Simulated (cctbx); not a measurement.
# Bonding in the diffraction of Ni₃Si

Ni₃Si, cubic, space group Pm3̄m (No. 221), with a = 3.518 Å. Static structure factors of the conventional cell, from a PBE density from GPAW (a 450 eV cutoff and 7 × 7 × 7 k-points), are set against those of free spherical atoms at the same places. The geometry is the one relaxed with PBE. The run is spin-polarised and started ferromagnetic. The right panel gives the relative changes of the structure factors for X-rays and for electrons, without the weakest reflections.

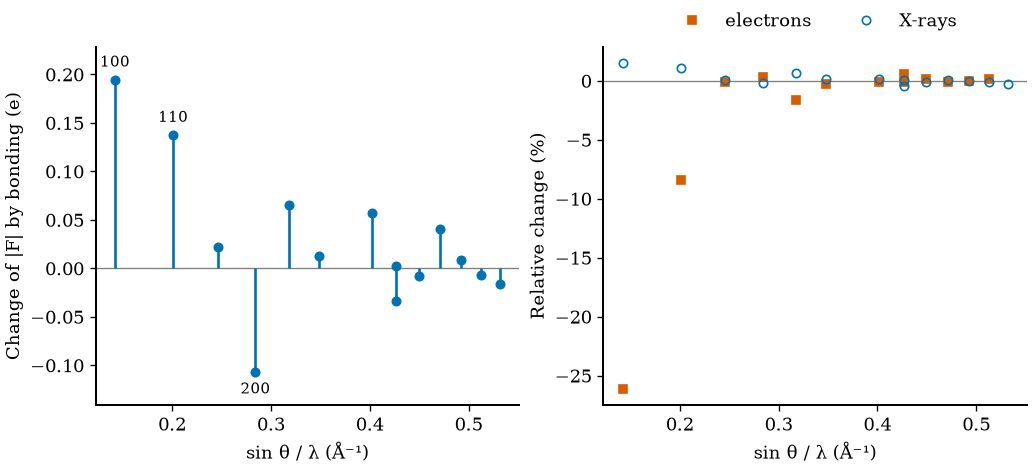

Among the reflections shown the largest change is on 100: |F| goes from 13.26 to 13.45 e, a change of +1.5 %. Past 0.35 Å⁻¹ no reflection shown changes by more than 0.06 e. Bonding rearranges the outer electrons, which are spread out and therefore scatter to small angles alone. Electrons feel the nuclei and the electrons together, and at low angles the two nearly cancel, so the same change of density weighs more: for electrons the structure factor of 100 changes by −26.1 %, for X-rays by 1.5 %.

| reflection | d (Å) | free atoms (e) | crystal (e) | change (e) |
| --- | --- | --- | --- | --- |
| 100 | 3.518 | 13.26 | 13.45 | 0.194 |
| 110 | 2.487 | 12.36 | 12.50 | 0.137 |
| 111 | 2.031 | 70.15 | 70.17 | 0.022 |
| 200 | 1.759 | 65.73 | 65.62 | −0.107 |
| 210 | 1.573 | 9.99 | 10.05 | 0.065 |
| 211 | 1.436 | 9.36 | 9.37 | 0.013 |
| 220 | 1.244 | 53.57 | 53.62 | 0.057 |
| 221 | 1.173 | 7.87 | 7.83 | −0.034 |

Whether Ni₃Si takes this structure at room conditions isn't tested here.

Unless a measurement is named, the values are calculated.

Wall times in the study that this comes from, which may hold more runs than are used here (SiNi3), on shared hosts:

| program | run | level | atoms | k-mesh | cutoff | hardware | wall time |
| --- | --- | --- | --- | --- | --- | --- | --- |
| GPAW | SCF and density | PBE, spin-polarised | 4 | 7×7×7 | 450 eV | 4 MPI ranks of Intel Xeon Platinum 8488C (Sapphire Rapids) | 13 s |
| cctbx | structure factors | – | – | – | – | 1 thread of Intel Xeon Platinum 8488C (Sapphire Rapids) | 0.22 s |

Each time is that of one step. Some steps read the files of earlier runs, which need not all be listed here.
